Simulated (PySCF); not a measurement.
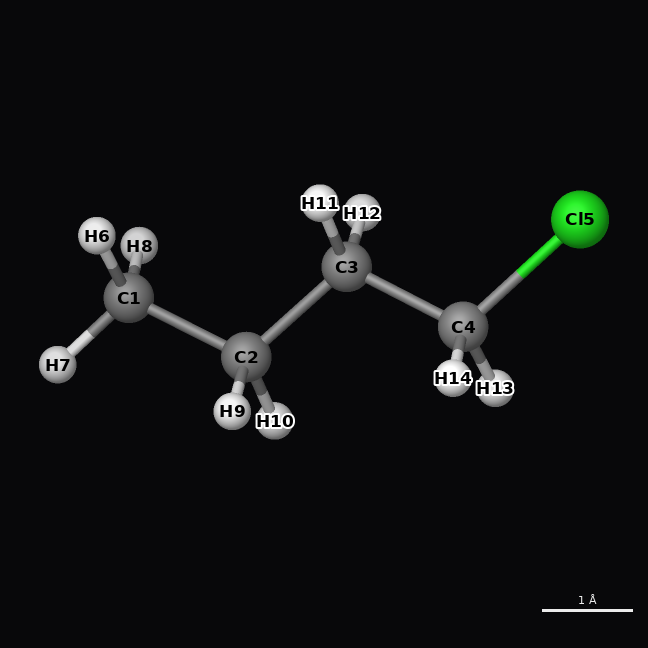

Numbered structure. Computed geometry: PBE0-D3(BJ)/def2-SVP optimisation. No frequency run is at hand to confirm it as a minimum.

How are the neighbours of atom 1 arranged?

C1 has 4 neighbours (C2 at 1.52, H6 at 1.10, H7 at 1.10, H8 at 1.10 Å); the arrangement is tetrahedral.

How are the neighbours of atom 4 arranged?

C4 has 4 neighbours (C3 at 1.51, Cl5 at 1.79, H13 at 1.10, H14 at 1.10 Å); the arrangement is tetrahedral.

What is the geometry at C3?

C3 has 4 neighbours (C2 at 1.52, C4 at 1.51, H11 at 1.10, H12 at 1.10 Å); the arrangement is tetrahedral.

What is the geometry at C2?

C2 has 4 neighbours (C1 at 1.52, C3 at 1.52, H9 at 1.10, H10 at 1.10 Å); the arrangement is tetrahedral.

What is the dihedral angle C1–C2–C3–C4?

180° in size, that is anti.

Time and hardware: the PBE0-D3(BJ)/def2-SVP geometry optimisation behind this (14 atoms in its input) took 30 s of wall time on one thread of Arm Neoverse N1, with a peak memory of 0.52 GiB. The host was shared with other jobs.
